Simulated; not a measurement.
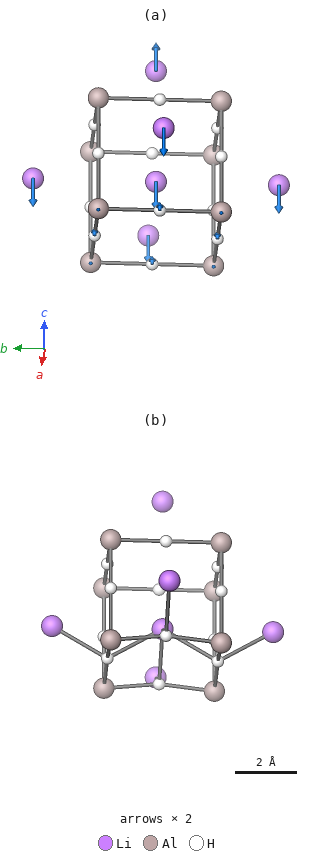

The structure of a crystal of Li2Al3H9 (a generated structure, set up in P4/mmm) (coarse preliminary run) before (top) and after (bottom) a relaxation, at one scale. The blue arrows give the displacements (the part carried along by the change of the cell is left out), magnified 2 times.

A ball-and-stick model of the atoms within 5.0 Å of the atom that moves most (axes of the cell of the calculation), seen from a free direction.

The calculation used DFT PBE, scalar-relativistic, plane waves, PAW. Set-up: plane-wave cutoff 420 eV; k-point mesh 4 × 4 × 2; occupations gaussian; smearing width 0.1 eV; no spin polarisation; cell and atoms relaxed; force threshold 0.04 eV/Å; at most 70 steps.

Describe what moved and what it gained.

The largest moves relative to the cell, 0.53 Å, are those of Li atoms. By element the largest moves are Li 0.53 Å, H 0.15 Å, Al 0.06 Å. The volume changes by −28.0 %, with a = b 4.097 → 3.684 Å (−10.1 %), c 12.291 → 10.942 Å (−11.0 %). Some distances before and after: H–Li 2.897 → 2.165 Å, Al–H 2.048 → 1.795 Å, Al–H 2.048 → 1.842 Å, Al–H 2.048 → 1.910 Å. The space group stays P4/mmm (No. 123). Over 6 accepted moves (7 points after the start) the energy falls by 186 meV per atom. The largest force component goes from 0.85 to 0.0086 eV/Å. Pressure: −9.09 GPa at the start and −0.13 GPa at the end. At 1 point the geometry stayed and the basis and grid were re-selected for the new cell (energy shift of 1.2 meV per atom at most each time). Cost: 18 s on 1 thread of Intel(R) Xeon(R) 6975P-C (Granite Rapids), with other jobs on the host, peak memory 0.48 GiB.

Limits of the set-up: the k-point mesh may be coarse for a cell with partly filled bands.
